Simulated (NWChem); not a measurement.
Run report: Si$_{2}$NH$_{5}$F, energy and gradient calculation

- system: Si$_{2}$NH$_{5}$F, multiplicity 2
- method: PBE/6-31G*, UKS (NWChem 7.3.0)

The geometry comes from this level: PBE0-D4/def2-TZVP.

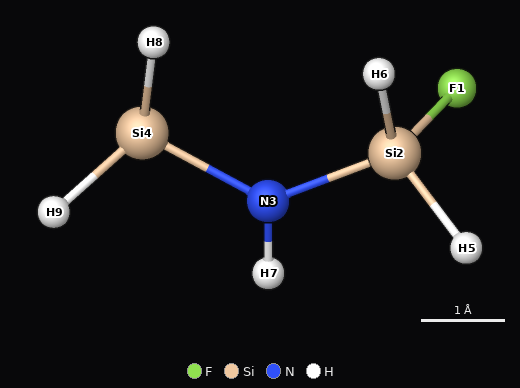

Fig. 1: The structure (ball-and-stick view, seen at a tilt; atoms are numbered from 1 in the order of the input). Bond lengths as drawn: F–Si 1.60 Å, H–N 1.01 Å, H–Si 1.48 to 1.49 Å and N–Si 1.71 to 1.74 Å.

Input file:
```python
from ase import Atoms
from ase.calculators.nwchem import NWChem

atoms = Atoms('FSiNSiHHHHH', positions=[
    [-1.778200, 1.208900, -1.181800],
    [-0.288000, 1.123600, -0.604900],
    [0.241500, -0.491400, -0.403000],
    [0.023600, -1.533600, 0.967900],
    [0.576300, 1.799100, -1.598800],
    [-0.302800, 1.779800, 0.718800],
    [0.600400, -0.942200, -1.234500],
    [-0.246300, -0.650000, 2.136200],
    [1.261800, -2.340700, 1.182700],
])

calc = NWChem(
    label='job',
    theory='dft',
    memory='2200 mb',
    basis='6-31G*',
    basispar='spherical bse',
    dft={'xc': 'xpbe96 cpbe96', 'mult': '2', 'grid': 'xfine', 'convergence': 'energy 1e-08', 'iterations': '100', 'mulliken': None},
)
atoms.calc = calc

forces = atoms.get_forces()
print("Total energy (eV):", round(atoms.get_potential_energy(), 6))
print("forces (eV/A):")
for s, f in zip(atoms.symbols, forces):
    print(f"{s:2s} {f[0]:10.5f} {f[1]:10.5f} {f[2]:10.5f}")
```

File job.nwi:
```
title "job"

permanent_dir job

scratch_dir job

start job

geometry units angstrom nocenter noautosym noautoz
  F  -1.7782000000000000e+00 1.2089000000000001e+00 -1.1818000000000000e+00
  Si -2.8799999999999998e-01 1.1235999999999999e+00 -6.0489999999999999e-01
  N  2.4149999999999999e-01 -4.9140000000000000e-01 -4.0300000000000002e-01
  Si 2.3599999999999999e-02 -1.5336000000000001e+00 9.6789999999999998e-01
  H  5.7630000000000003e-01 1.7990999999999999e+00 -1.5988000000000000e+00
  H  -3.0280000000000001e-01 1.7798000000000000e+00 7.1879999999999999e-01
  H  6.0040000000000004e-01 -9.4220000000000004e-01 -1.2344999999999999e+00
  H  -2.4629999999999999e-01 -6.5000000000000002e-01 2.1362000000000001e+00
  H  1.2618000000000000e+00 -2.3407000000000000e+00 1.1827000000000001e+00
end

memory 2200 mb

basis spherical bse noprint
   * library 6-31G*
end

dft
  xc xpbe96 cpbe96
  mult 2
  grid xfine
  convergence energy 1e-08
  iterations 100
  mulliken
end

task dft gradient
```

Machine: 1 thread of Intel Xeon (Granite Rapids), 32 GiB of memory available, shared host.

Run as:
```bash
export ASE_NWCHEM_COMMAND="nwchem PREFIX.nwi > PREFIX.nwo"
python run.py
```

Output:
```
Total energy (eV): -20030.725234
forces (eV/A):
F    -0.98864    0.07225   -0.40068
Si    0.29460    0.45760    0.17000
N     0.26436   -0.01969    0.00905
Si   -0.34160   -0.48764    0.31702
H     0.25999    0.10480   -0.18754
H     0.08767    0.08706    0.29439
H     0.19283   -0.24739   -0.46861
H    -0.01795    0.16537    0.20718
H     0.24878   -0.13236    0.05919
```

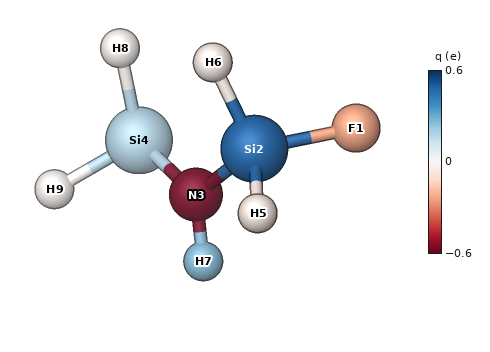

Fig. 2: Löwdin charges, as the colour of each atom (ball-and-stick view, seen at a tilt; atoms are numbered from 1 in the order of the input). By element: F −0.24, Si +0.19 to +0.48, N −0.57 and H −0.05 to +0.27 e.

Key numbers:

| quantity | value |
| --- | --- |
| outcome | converged |
| total energy | −736.115581 hartree |
| basis functions | 74 |
| largest force | 1.069 eV/Å |
| ⟨S²⟩ | 0.751 |
| dipole moment | 1.59 D |
| wall time | 50 s |
| peak memory | 0.14 GiB |
